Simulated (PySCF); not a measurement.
Single-point calculation of WO2F2

WO2F2 (W(O)2(F)2), computed with RKS TPSS, W def2-SVP with ECP60, O def2-SVP, F def2-SVP; non-relativistic Hamiltonian with a scalar-relativistic core potential; density fitting (PySCF 2.14.0).

Some settings of this run were made unusual or wrong on purpose.

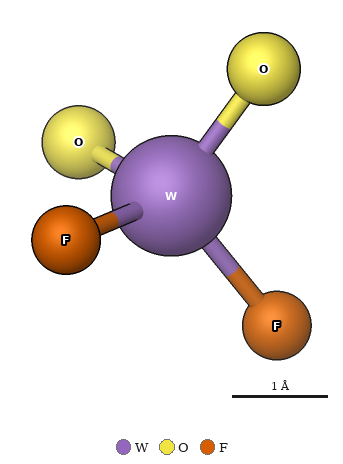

Figure 1. The structure (ball-and-stick view, seen at a tilt). Sticks mark near contacts. Bond lengths as drawn: F–W 1.87 Å and O–W 1.72 Å.

### Outcome

| quantity | value |
| --- | --- |
| outcome | converged |
| total energy | −417.222201 hartree |
| HOMO | −8.15 eV |
| LUMO | −3.39 eV |
| largest force (length of the vector) | 0.010 eV/Å |
| dipole moment | 1.76 D |
| hardware | 2 threads of Arm Neoverse V1, 24 GiB of memory available, shared host |
| wall time | 4.4 s (CPU time 8.8 s) |
| peak memory | 1.6 GiB |

Some settings of this run were drawn to be unusual or wrong (changed: guess = 1e). It converged; results that depend on the unusual settings are not reference values.

### Input file
```python
mol = gto.M(atom='''
W     -0.00000     0.00000    -0.02697
O      0.96683     0.96683     1.00946
O     -0.96683    -0.96683     1.00946
F      1.11821    -1.11821    -1.02668
F     -1.11821     1.11821    -1.02668''',
    basis={'W': 'def2-SVP', 'O': 'def2-SVP', 'F': 'def2-SVP'},
    ecp={'W': 'def2-SVP'},
    charge=0, spin=0)
mf = dft.RKS(mol, xc='TPSS')
mf.grids.atom_grid = (50, 194)  # f atoms: at least (60, 302), unpruned
mf = mf.density_fit()  # W def2-universal-JKFIT, O def2-universal-JKFIT, F def2-universal-JKFIT
mf.conv_tol = 1e-08; mf.max_cycle = 95
mf.kernel(dm0)
```

The script is an equivalent of the set-up of the self-consistent field. The run itself was carried out by a driver, which started from the orbitals of the step before it where there was one and computed the further properties.

Command:
```bash
OMP_NUM_THREADS=2 python <driver script>
```

### What the program printed
```
init E= -388.237630286393
  HOMO = 0.513087643602709  LUMO = 0.604629152777005  gap/eV = 2.49097
cycle= 1 E= -318.161828352325  delta_E= 70.1  |g|= 12.4  |ddm|= 33.3
  HOMO = -2.93702579316146  LUMO = -2.85333016872804  gap/eV = 2.27747
cycle= 2 E= -354.747673364478  delta_E= -36.6  |g|= 9.65  |ddm|=   37
  HOMO = -0.440161971729761  LUMO = -0.409844313131238  gap/eV = 0.82499
cycle= 3 E= -402.62549335554  delta_E= -47.9  |g|= 8.24  |ddm|=   20
  HOMO = -0.233367902135993  LUMO = -0.0502443079002823  gap/eV = 4.98305
cycle= 4 E= -415.449297594095  delta_E= -12.8  |g|= 2.73  |ddm|= 5.43
  HOMO = -0.170558371002206  LUMO = -0.117979946825833  gap/eV = 1.43073
cycle= 5 E= -409.259526188549  delta_E= 6.19  |g|= 6.24  |ddm|= 6.22
  HOMO = -0.263512760694287  LUMO = -0.142056998962843  gap/eV = 3.30498
cycle= 6 E= -416.982596037553  delta_E= -7.72  |g|= 1.09  |ddm|= 4.24
  HOMO = -0.325939325553481  LUMO = -0.12980886889084  gap/eV = 5.33698
cycle= 7 E= -417.182289475564  delta_E= -0.2  |g|= 0.456  |ddm|=    1
  HOMO = -0.305658171025115  LUMO = -0.124346341016629  gap/eV = 4.93375
cycle= 8 E= -417.21681992685  delta_E= -0.0345  |g|= 0.16  |ddm|= 0.228
  HOMO = -0.308014087139497  LUMO = -0.12607392570633  gap/eV = 4.95084
cycle= 9 E= -417.218661262001  delta_E= -0.00184  |g|= 0.132  |ddm|= 0.063
  HOMO = -0.299208228909947  LUMO = -0.123878752554277  gap/eV = 4.77096
cycle= 10 E= -417.222175953275  delta_E= -0.00351  |g|= 0.0106  |ddm|= 0.0883
  HOMO = -0.299398209229064  LUMO = -0.124495353650869  gap/eV = 4.75935
cycle= 11 E= -417.222199968891  delta_E= -2.4e-05  |g|= 0.00275  |ddm|= 0.00874
  HOMO = -0.299391808730839  LUMO = -0.124601557917115  gap/eV = 4.75628
cycle= 12 E= -417.222201375999  delta_E= -1.41e-06  |g|= 0.000696  |ddm|= 0.00139
  HOMO = -0.299350574180313  LUMO = -0.1245943226253  gap/eV = 4.75536
cycle= 13 E= -417.222201471552  delta_E= -9.56e-08  |g|= 7.27e-05  |ddm|= 0.000424
  HOMO = -0.299351466543335  LUMO = -0.124600373501345  gap/eV = 4.75522
cycle= 14 E= -417.222201472672  delta_E= -1.12e-09  |g|= 6.45e-06  |ddm|= 6.03e-05
  HOMO = -0.2993511094487  LUMO = -0.124599675642  gap/eV = 4.75523
```

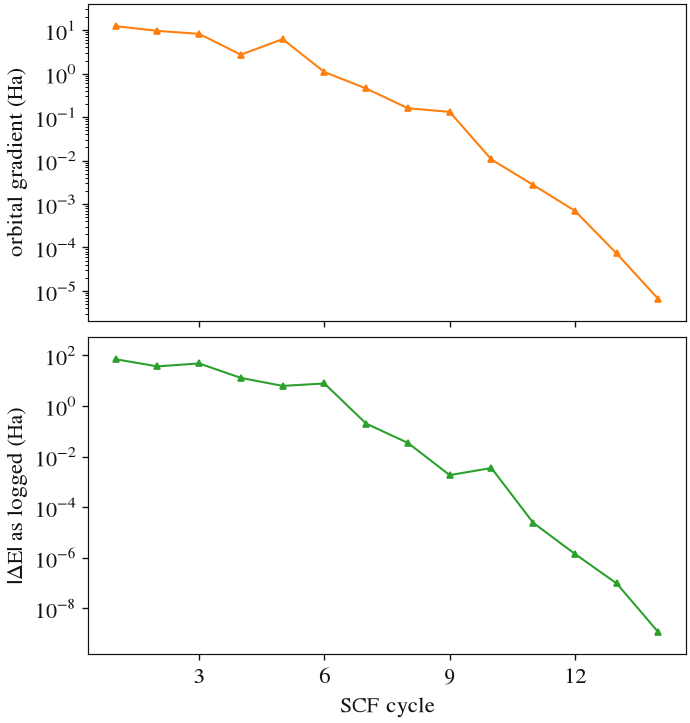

Figure 2. Convergence of the self-consistent field: orbital gradient and size of the energy change against the SCF cycle. The residual comes down, with one marked jump up, by a factor of about 2.5, at step 5.

```
Extra cycle  E= -417.222201472651  delta_E= 2.09e-11  |g|= 1.21e-05  |ddm|= 1.14e-05
converged SCF energy = -417.222201472651
```
